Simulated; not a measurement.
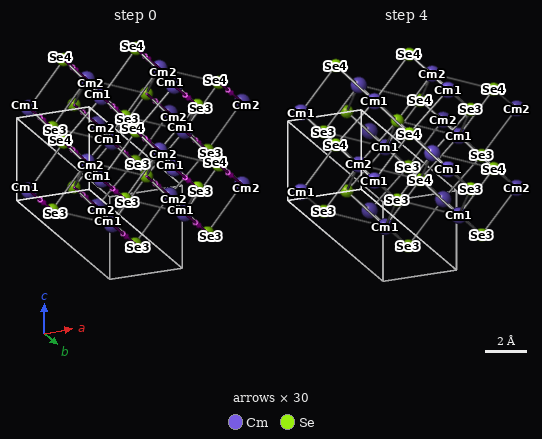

The structure of solid CmSe (built on the CrB type) (coarse preliminary run) before (left) and after (right) a relaxation, at one scale. The purple arrows give the displacements (the part carried along by the change of the cell is left out), 30 times their true length.

The picture is a ball-and-stick view of the conventional cell (2 times the calculation's cell), repeated 2 × 1 × 2 with one cell outlined, seen from a free direction. Lengths and directions refer to the drawn axes.

Case: volume 25.517 Å^3/atom.

Level of theory: DFT PBE, scalar-relativistic, plane waves, PAW. (plane-wave cutoff 420 eV; k-point mesh 6 × 6 × 6; occupations gaussian; smearing width 0.05 eV; collinear spin; cell relaxed at fixed volume; force threshold 0.04 eV/Å; at most 40 steps)

### Summarise the run.

After 3 accepted moves (4 points after the start) the energy has fallen by 30.7 meV per cell of the calculation. Largest force component: 0.13 eV/Å at the start, 0.0097 eV/Å at the end. The pressure goes from −0.58 to 0.86 GPa. At 1 point the geometry stayed and the basis and grid were re-selected for the new cell (energy shift of 0.1 meV per cell of the calculation at most each time). The largest moves relative to the cell, 0.056 Å, are those of Cm1 and Cm2. Cm2 goes along −b. Largest moves by element: Cm 0.056 Å, Se 0.047 Å. The drawn cell changes at constant volume: a 3.920 → 3.975 Å (+1.4 %), b 11.830 → 12.127 Å (+2.5 %), c 4.402 → 4.235 Å (−3.8 %). Near-neighbour distances that change, for instance: Cm1–Se3 3.565 → 3.728 Å, Cm1–Se4 2.955 → 2.913 Å, Cm1–Se3 (another image) 2.938 → 2.909 Å. Bond angles that change, for instance: Se4–Cm1–Se4 96.3° → 93.2°, Cm1–Se4–Cm1 96.3° → 93.2°, Se4–Cm1–Se4 83.1° → 86.0°. The space group stays Cmcm (No. 63). The run may lie on a higher electronic state than the lowest, so the end point isn't shown to be the ground-state structure. The run took about 7 core-minutes on a shared host.
